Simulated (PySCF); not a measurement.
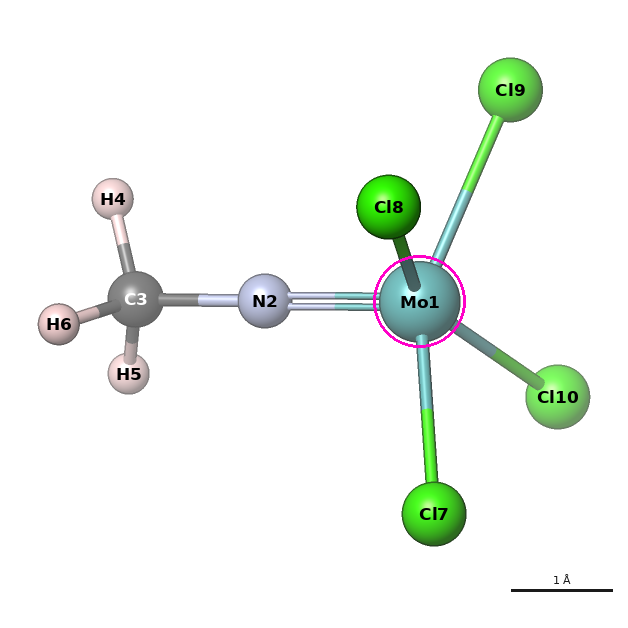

Orthographic view. Distant atoms are faded towards the background colour. Charge −1, doublet. The geometry was computed by an optimisation with PBE0-D3(BJ)/def2-SVP. No frequency run is at hand to confirm it as a minimum. Other spin states may lie lower.

Name the neighbours of the circled atom.

The circled atom is Mo1; it is bonded to N2, Cl7, Cl8, Cl9, Cl10.

Which atom is nearest the viewer?

Cl8, 2.7 Å in front of the mean position.

What is the shortest path along bonds from the circled atom to H6?

Mo1–N2–C3–H6, 3 bonds; through space the two are 3.63 Å apart.

Of Mo1 and Cl10, which is nearer the viewer?

Mo1; the bond to Cl10 points away from the viewer, so it looks shorter than its 2.38 Å.

Cost: the PBE0-D3(BJ)/def2-SVP geometry optimisation behind this (10 atoms in its input) took 2 min (wall time) on one thread (processor not recorded).
